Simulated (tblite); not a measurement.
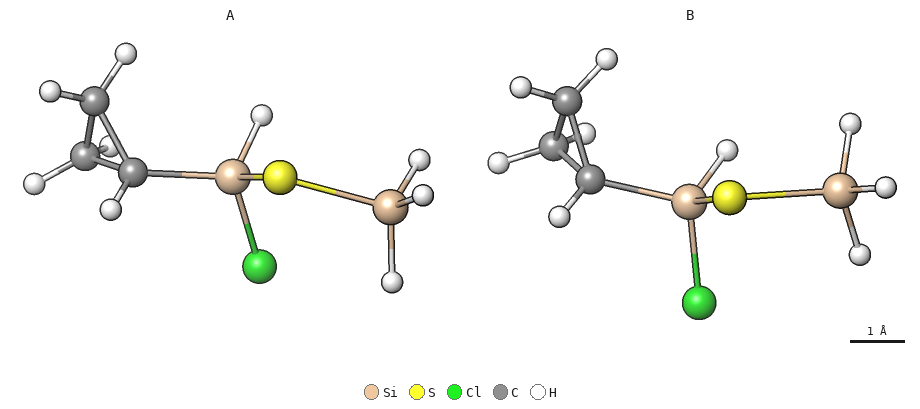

Two geometries of C3H9ClSSi2, drawn at one scale. One is the start of a relaxation, the other its converged end. The picture is a ball-and-stick view, seen at a tilt.

These are results of GFN2-xTB geometry optimisation, gas phase (tblite 0.8.0), not measurements. 

Which one is relaxed?

Answer. Structure A is the relaxed one. The largest moves after the best rigid fit, 0.87 Å, are those of Cl and H atoms. By element the largest moves are Cl 0.87 Å, H 0.87 Å, Si 0.49 Å, S 0.45 Å, C 0.26 Å. Near-neighbour distances that change, for instance: H–Si 1.483 → 1.451 Å, S–Si 2.128 → 2.149 Å, C–C 1.509 → 1.489 Å, C–C 1.516 → 1.504 Å. Bond angles that change, for instance: Si–S–Si 94.3° → 104.2°, S–Si–H 108.4° → 102.3°, H–Si–H 109.5° → 113.1°. Groups turn about S–Si by about 30°. The energy falls by 0.155 eV in 134 geometry steps. Cost: 1.1 s on 1 thread of Arm Neoverse V2, with other jobs on the host.
